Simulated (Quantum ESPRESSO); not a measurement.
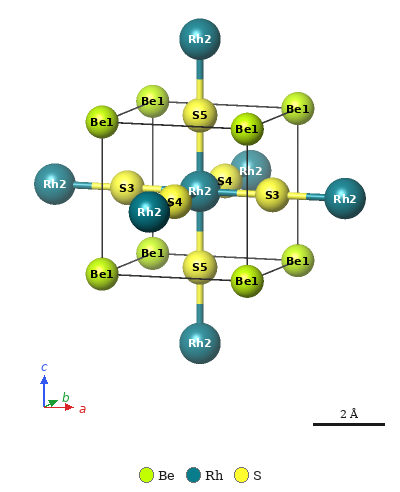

The structure (ball-and-stick view of the cell of the calculation, seen slightly off an axis; bonded neighbours outside the cell are drawn too; atoms are numbered from 1 in the order of the input). An atom can appear more than once, as a periodic image.

**Run report: BeRhS3, relaxation of cell and atoms (part 1 of 3)**

System: BeRhS3 (5 atoms in the cell).
Method: Kohn-Sham DFT of a periodic cell, LDA, PseudoDojo 0.4.1 SR PBEsol standard, no spin polarisation (Quantum ESPRESSO 7.5).

The structure was made by swapping elements on the sites of another compound; it need not be a known phase.

### Input file
```
&CONTROL
  calculation = 'vc-relax'
  prefix = 'pwscf'
  outdir = './tmp'
  pseudo_dir = './pseudo'
  tprnfor = .true.
  tstress = .true.
  disk_io = 'low'
  verbosity = 'high'
  nstep = 40
  forc_conv_thr = 0.0004
  etot_conv_thr = 1d-05
/
&SYSTEM
  ibrav = 0
  nat = 5
  ntyp = 3
  ecutwfc = 88
  nbnd = 28
  input_dft = 'pz'
  occupations = 'smearing'
  smearing = 'mv'
  degauss = 0.00734986
  tot_charge = 0.1
/
&ELECTRONS
  conv_thr = 1d-09
  electron_maxstep = 120
  mixing_beta = 0.5
  diagonalization = 'rmm-davidson'
/
&IONS
  ion_dynamics = 'bfgs'
/
&CELL
  cell_dynamics = 'bfgs'
  press = 0
  press_conv_thr = 0.3
/
ATOMIC_SPECIES
Be     9.0122 Be.upf
Rh   102.9055 Rh.upf
S     32.0600 S.upf
CELL_PARAMETERS angstrom
   4.3666854900    0.0000000000    0.0000000000
   0.0000000000    4.3666854900    0.0000000000
   0.0000000000    0.0000000000    4.3666854900
ATOMIC_POSITIONS angstrom
Be     0.0000000000    0.0000000000    0.0000000000
Rh     2.1833427450    2.1833427450    2.1833427450
S      0.0000000000    2.1833427450    2.1833427450
S      2.1833427450    0.0000000000    2.1833427450
S      2.1833427450    2.1833427450    0.0000000000
K_POINTS automatic
5 5 5 0 0 0
```

Run as:
```bash
OMP_NUM_THREADS=1 pw.x -in pw.in > pw.out
```

### What the program printed
```
This program is part of the open-source Quantum ESPRESSO suite
     for quantum simulation of materials; please cite
         "P. Giannozzi et al., J. Phys.:Condens. Matter 21 395502 (2009);
         "P. Giannozzi et al., J. Phys.:Condens. Matter 29 465901 (2017);
         "P. Giannozzi et al., J. Chem. Phys. 152 154105 (2020);
          URL
     in publications or presentations arising from this work. More details at

     IMPORTANT: XC functional enforced from input :
     Exchange-correlation= PZ
                           (   1   1   0   0   0   0   0)
     Any further DFT definition will be discarded
     Please, verify this is what you really want

     Message from routine setup:
     using ibrav=0 with symmetry is DISCOURAGED, use correct ibrav instead

     G-vector sticks info
     --------------------
     sticks:   dense  smooth     PW     G-vecs:    dense   smooth      PW
     Sum        1901    1901    529                62669    62669    9171

     Using Slab Decomposition

     bravais-lattice index     =            0
     lattice parameter (alat)  =       8.2518  a.u.
     unit-cell volume          =     561.8913 (a.u.)^3
     number of atoms/cell      =            5
     number of atomic types    =            3
     number of electrons       =        38.90
     number of Kohn-Sham states=           28
     kinetic-energy cutoff     =      88.0000  Ry
     charge density cutoff     =     352.0000  Ry
     scf convergence threshold =      1.0E-09
     mixing beta               =       0.5000
     number of iterations used =            8  plain     mixing
     energy convergence thresh.=      1.0E-05
     force convergence thresh. =      4.0E-04
     press convergence thresh. =      3.0E-01
     Exchange-correlation= PZ
                           (   1   1   0   0   0   0   0)
     nstep                     =           40

     celldm(1)=   8.251840  celldm(2)=   0.000000  celldm(3)=   0.000000
     celldm(4)=   0.000000  celldm(5)=   0.000000  celldm(6)=   0.000000

     crystal axes: (cart. coord. in units of alat)
               a(1) = (   1.000000   0.000000   0.000000 )
               a(2) = (   0.000000   1.000000   0.000000 )
               a(3) = (   0.000000   0.000000   1.000000 )

     reciprocal axes: (cart. coord. in units 2 pi/alat)
               b(1) = (  1.000000  0.000000  0.000000 )
               b(2) = (  0.000000  1.000000  0.000000 )
               b(3) = (  0.000000  0.000000  1.000000 )

     PseudoPot. # 1 for Be read from file:
     Be.upf
     Pseudo is Norm-conserving, Zval =  4.0
     Generated using ONCVPSP code by D. R. Hamann
     Using radial grid of 1358 points,  4 beta functions with:
                l(1) =   0
                l(2) =   0
                l(3) =   1
                l(4) =   1

     PseudoPot. # 2 for Rh read from file:
     Rh.upf
     Pseudo is Norm-conserving + core correction, Zval = 17.0
     Generated using ONCVPSP code by D. R. Hamann
     Using radial grid of 1568 points,  6 beta functions with:
                l(1) =   0
                l(2) =   0
                l(3) =   1
                l(4) =   1
                l(5) =   2
                l(6) =   2

     PseudoPot. # 3 for S  read from file:
     S.upf
     Pseudo is Norm-conserving + core correction, Zval =  6.0
     Generated using ONCVPSP code by D. R. Hamann
     Using radial grid of 1146 points,  6 beta functions with:
                l(1) =   0
                l(2) =   0
                l(3) =   1
                l(4) =   1
                l(5) =   2
                l(6) =   2

     atomic species   valence    mass     pseudopotential
     Be                4.00     9.01220     Be( 1.00)
     Rh               17.00   102.90550     Rh( 1.00)
     S                 6.00    32.06000     S ( 1.00)

     48 Sym. Ops., with inversion, found

                                    s                        frac. trans.

      isym =  1     identity

 cryst.   s( 1) = (     1          0          0      )
                  (     0          1          0      )
                  (     0          0          1      )

 cart.    s( 1) = (  1.0000000  0.0000000  0.0000000 )
                  (  0.0000000  1.0000000  0.0000000 )
                  (  0.0000000  0.0000000  1.0000000 )

      isym =  2     180 deg rotation - cart. axis [0,0,1]

 cryst.   s( 2) = (    -1          0          0      )
                  (     0         -1          0      )
                  (     0          0          1      )

 cart.    s( 2) = ( -1.0000000  0.0000000  0.0000000 )
                  (  0.0000000 -1.0000000  0.0000000 )
                  (  0.0000000  0.0000000  1.0000000 )

      isym =  3     180 deg rotation - cart. axis [0,1,0]

 cryst.   s( 3) = (    -1          0          0      )
                  (     0          1          0      )
                  (     0          0         -1      )

 cart.    s( 3) = ( -1.0000000  0.0000000  0.0000000 )
                  (  0.0000000  1.0000000  0.0000000 )
                  (  0.0000000  0.0000000 -1.0000000 )

      isym =  4     180 deg rotation - cart. axis [1,0,0]

 cryst.   s( 4) = (     1          0          0      )
                  (     0         -1          0      )
                  (     0          0         -1      )

 cart.    s( 4) = (  1.0000000  0.0000000  0.0000000 )
                  (  0.0000000 -1.0000000  0.0000000 )
                  (  0.0000000  0.0000000 -1.0000000 )

      isym =  5     180 deg rotation - cart. axis [1,1,0]

 cryst.   s( 5) = (     0          1          0      )
                  (     1          0          0      )
                  (     0          0         -1      )

 cart.    s( 5) = (  0.0000000  1.0000000  0.0000000 )
                  (  1.0000000  0.0000000  0.0000000 )
                  (  0.0000000  0.0000000 -1.0000000 )

      isym =  6     180 deg rotation - cart. axis [1,-1,0]

 cryst.   s( 6) = (     0         -1          0      )
                  (    -1          0          0      )
                  (     0          0         -1      )

 cart.    s( 6) = (  0.0000000 -1.0000000  0.0000000 )
                  ( -1.0000000  0.0000000  0.0000000 )
                  (  0.0000000  0.0000000 -1.0000000 )

      isym =  7      90 deg rotation - cart. axis [0,0,-1]

 cryst.   s( 7) = (     0         -1          0      )
                  (     1          0          0      )
                  (     0          0          1      )

 cart.    s( 7) = (  0.0000000  1.0000000  0.0000000 )
                  ( -1.0000000  0.0000000  0.0000000 )
                  (  0.0000000  0.0000000  1.0000000 )

      isym =  8      90 deg rotation - cart. axis [0,0,1]

 cryst.   s( 8) = (     0          1          0      )
                  (    -1          0          0      )
                  (     0          0          1      )

 cart.    s( 8) = (  0.0000000 -1.0000000  0.0000000 )
                  (  1.0000000  0.0000000  0.0000000 )
                  (  0.0000000  0.0000000  1.0000000 )

      isym =  9     180 deg rotation - cart. axis [1,0,1]

 cryst.   s( 9) = (     0          0          1      )
                  (     0         -1          0      )
                  (     1          0          0      )

 cart.    s( 9) = (  0.0000000  0.0000000  1.0000000 )
                  (  0.0000000 -1.0000000  0.0000000 )
                  (  1.0000000  0.0000000  0.0000000 )

      isym = 10     180 deg rotation - cart. axis [-1,0,1]

 cryst.   s(10) = (     0          0         -1      )
                  (     0         -1          0      )
                  (    -1          0          0      )

 cart.    s(10) = (  0.0000000  0.0000000 -1.0000000 )
                  (  0.0000000 -1.0000000  0.0000000 )
                  ( -1.0000000  0.0000000  0.0000000 )

      isym = 11      90 deg rotation - cart. axis [0,1,0]

 cryst.   s(11) = (     0          0         -1      )
                  (     0          1          0      )
                  (     1          0          0      )

 cart.    s(11) = (  0.0000000  0.0000000  1.0000000 )
                  (  0.0000000  1.0000000  0.0000000 )
                  ( -1.0000000  0.0000000  0.0000000 )

      isym = 12      90 deg rotation - cart. axis [0,-1,0]

 cryst.   s(12) = (     0          0          1      )
                  (     0          1          0      )
                  (    -1          0          0      )

 cart.    s(12) = (  0.0000000  0.0000000 -1.0000000 )
                  (  0.0000000  1.0000000  0.0000000 )
                  (  1.0000000  0.0000000  0.0000000 )

      isym = 13     180 deg rotation - cart. axis [0,1,1]

 cryst.   s(13) = (    -1          0          0      )
                  (     0          0          1      )
                  (     0          1          0      )

 cart.    s(13) = ( -1.0000000  0.0000000  0.0000000 )
                  (  0.0000000  0.0000000  1.0000000 )
                  (  0.0000000  1.0000000  0.0000000 )

      isym = 14     180 deg rotation - cart. axis [0,1,-1]

 cryst.   s(14) = (    -1          0          0      )
                  (     0          0         -1      )
                  (     0         -1          0      )

 cart.    s(14) = ( -1.0000000  0.0000000  0.0000000 )
                  (  0.0000000  0.0000000 -1.0000000 )
                  (  0.0000000 -1.0000000  0.0000000 )

      isym = 15      90 deg rotation - cart. axis [-1,0,0]

 cryst.   s(15) = (     1          0          0      )
                  (     0          0         -1      )
                  (     0          1          0      )

 cart.    s(15) = (  1.0000000  0.0000000  0.0000000 )
                  (  0.0000000  0.0000000  1.0000000 )
                  (  0.0000000 -1.0000000  0.0000000 )

      isym = 16      90 deg rotation - cart. axis [1,0,0]

 cryst.   s(16) = (     1          0          0      )
                  (     0          0          1      )
                  (     0         -1          0      )

 cart.    s(16) = (  1.0000000  0.0000000  0.0000000 )
                  (  0.0000000  0.0000000 -1.0000000 )
                  (  0.0000000  1.0000000  0.0000000 )

      isym = 17     120 deg rotation - cart. axis [-1,-1,-1]

 cryst.   s(17) = (     0          0          1      )
                  (     1          0          0      )
                  (     0          1          0      )

 cart.    s(17) = (  0.0000000  1.0000000  0.0000000 )
                  (  0.0000000  0.0000000  1.0000000 )
                  (  1.0000000  0.0000000  0.0000000 )

      isym = 18     120 deg rotation - cart. axis [-1,1,1]

 cryst.   s(18) = (     0          0         -1      )
                  (    -1          0          0      )
                  (     0          1          0      )

 cart.    s(18) = (  0.0000000 -1.0000000  0.0000000 )
                  (  0.0000000  0.0000000  1.0000000 )
                  ( -1.0000000  0.0000000  0.0000000 )

      isym = 19     120 deg rotation - cart. axis [1,1,-1]

 cryst.   s(19) = (     0          0         -1      )
                  (     1          0          0      )
                  (     0         -1          0      )

 cart.    s(19) = (  0.0000000  1.0000000  0.0000000 )
                  (  0.0000000  0.0000000 -1.0000000 )
                  ( -1.0000000  0.0000000  0.0000000 )

      isym = 20     120 deg rotation - cart. axis [1,-1,1]

 cryst.   s(20) = (     0          0          1      )
                  (    -1          0          0      )
                  (     0         -1          0      )

 cart.    s(20) = (  0.0000000 -1.0000000  0.0000000 )
                  (  0.0000000  0.0000000 -1.0000000 )
                  (  1.0000000  0.0000000  0.0000000 )

      isym = 21     120 deg rotation - cart. axis [1,1,1]

 cryst.   s(21) = (     0          1          0      )
                  (     0          0          1      )
                  (     1          0          0      )

 cart.    s(21) = (  0.0000000  0.0000000  1.0000000 )
                  (  1.0000000  0.0000000  0.0000000 )
                  (  0.0000000  1.0000000  0.0000000 )

      isym = 22     120 deg rotation - cart. axis [-1,1,-1]

 cryst.   s(22) = (     0         -1          0      )
                  (     0          0         -1      )
                  (     1          0          0      )

 cart.    s(22) = (  0.0000000  0.0000000  1.0000000 )
                  ( -1.0000000  0.0000000  0.0000000 )
                  (  0.0000000 -1.0000000  0.0000000 )

      isym = 23     120 deg rotation - cart. axis [1,-1,-1]

 cryst.   s(23) = (     0         -1          0      )
                  (     0          0          1      )
                  (    -1          0          0      )

 cart.    s(23) = (  0.0000000  0.0000000 -1.0000000 )
                  ( -1.0000000  0.0000000  0.0000000 )
                  (  0.0000000  1.0000000  0.0000000 )

      isym = 24     120 deg rotation - cart. axis [-1,-1,1]

 cryst.   s(24) = (     0          1          0      )
                  (     0          0         -1      )
                  (    -1          0          0      )

 cart.    s(24) = (  0.0000000  0.0000000 -1.0000000 )
                  (  1.0000000  0.0000000  0.0000000 )
                  (  0.0000000 -1.0000000  0.0000000 )

      isym = 25     inversion

 cryst.   s(25) = (    -1          0          0      )
                  (     0         -1          0      )
                  (     0          0         -1      )

 cart.    s(25) = ( -1.0000000  0.0000000  0.0000000 )
                  (  0.0000000 -1.0000000  0.0000000 )
                  (  0.0000000  0.0000000 -1.0000000 )

      isym = 26     inv. 180 deg rotation - cart. axis [0,0,1]

 cryst.   s(26) = (     1          0          0      )
                  (     0          1          0      )
                  (     0          0         -1      )

 cart.    s(26) = (  1.0000000  0.0000000  0.0000000 )
                  (  0.0000000  1.0000000  0.0000000 )
                  (  0.0000000  0.0000000 -1.0000000 )

      isym = 27     inv. 180 deg rotation - cart. axis [0,1,0]

 cryst.   s(27) = (     1          0          0      )
                  (     0         -1          0      )
                  (     0          0          1      )

 cart.    s(27) = (  1.0000000  0.0000000  0.0000000 )
                  (  0.0000000 -1.0000000  0.0000000 )
                  (  0.0000000  0.0000000  1.0000000 )

      isym = 28     inv. 180 deg rotation - cart. axis [1,0,0]

 cryst.   s(28) = (    -1          0          0      )
                  (     0          1          0      )
                  (     0          0          1      )

 cart.    s(28) = ( -1.0000000  0.0000000  0.0000000 )
                  (  0.0000000  1.0000000  0.0000000 )
                  (  0.0000000  0.0000000  1.0000000 )

      isym = 29     inv. 180 deg rotation - cart. axis [1,1,0]

 cryst.   s(29) = (     0         -1          0      )
                  (    -1          0          0      )
                  (     0          0          1      )

 cart.    s(29) = (  0.0000000 -1.0000000  0.0000000 )
                  ( -1.0000000  0.0000000  0.0000000 )
                  (  0.0000000  0.0000000  1.0000000 )

      isym = 30     inv. 180 deg rotation - cart. axis [1,-1,0]

 cryst.   s(30) = (     0          1          0      )
                  (     1          0          0      )
                  (     0          0          1      )

 cart.    s(30) = (  0.0000000  1.0000000  0.0000000 )
                  (  1.0000000  0.0000000  0.0000000 )
                  (  0.0000000  0.0000000  1.0000000 )

      isym = 31     inv.  90 deg rotation - cart. axis [0,0,-1]

 cryst.   s(31) = (     0          1          0      )
                  (    -1          0          0      )
                  (     0          0         -1      )

 cart.    s(31) = (  0.0000000 -1.0000000  0.0000000 )
                  (  1.0000000  0.0000000  0.0000000 )
                  (  0.0000000  0.0000000 -1.0000000 )

      isym = 32     inv.  90 deg rotation - cart. axis [0,0,1]

 cryst.   s(32) = (     0         -1          0      )
                  (     1          0          0      )
                  (     0          0         -1      )

 cart.    s(32) = (  0.0000000  1.0000000  0.0000000 )
                  ( -1.0000000  0.0000000  0.0000000 )
                  (  0.0000000  0.0000000 -1.0000000 )
```

Cost: the LDA cell relaxation behind this (5 atoms in its input) took 3 min of wall time on one thread of Intel Xeon Platinum 8488C (Sapphire Rapids). The host was shared with other jobs, which can slow a run.
